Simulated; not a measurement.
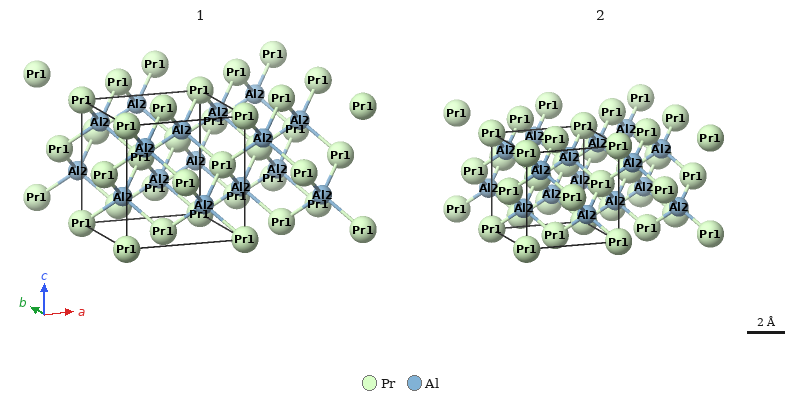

Two geometries of a crystal of PrAl (a generated structure, set up in F-43m) (coarse preliminary run), drawn at one scale. One is the start of a relaxation, the other its converged end. Style: ball-and-stick. Shown: the conventional cell (4 times the calculation's cell), repeated 2 × 2 × 1 with one cell outlined, slightly off an axis. Lengths and directions refer to the drawn axes.

The calculation used an electronic-structure code, DFT PBE, scalar-relativistic, plane waves, PAW; 4f electrons in the core of a trivalent norm-conserving potential. Settings: plane-wave cutoff 660 eV; k-point mesh 6 × 6 × 6; occupations gaussian; smearing width 0.1 eV; no spin polarisation; cell and atoms relaxed; force threshold 0.04 eV/Å; at most 70 steps.

### Which of the two is the end point?

Structure 1 is the relaxed one. After 8 accepted moves (10 points after the start) the energy has fallen by 2616 meV per atom. All forces vanish by symmetry, so only the cell relaxes. The pressure goes from 67.73 to −0.01 GPa. At 2 points the geometry stayed and the basis and grid were re-selected for the new cell (energy shift of 83.1 meV per atom at most each time). The atoms keep their places relative to the cell (all moves are under 0.005 Å). The drawn cell changes as follows: a = b = c 5.391 → 6.934 Å (+28.6 %); the volume changes by +112.8 %. Some distances before and after: Pr1–Al2 2.334 → 3.003 Å. The space group stays F-43m (No. 216).

The PBE cell relaxation behind this (2 atoms in its input) took 58 s (wall time) on one thread of Intel Xeon at 2.5 GHz (Skylake/Cascade Lake), with a peak memory of 0.39 GiB. Command: `dft run input.yaml --threads 1 --pin off --max-ram 2560MiB --backend cpu --events-out ev --progress --plain --runs-dir out`. The host was shared, and the program was a development build.
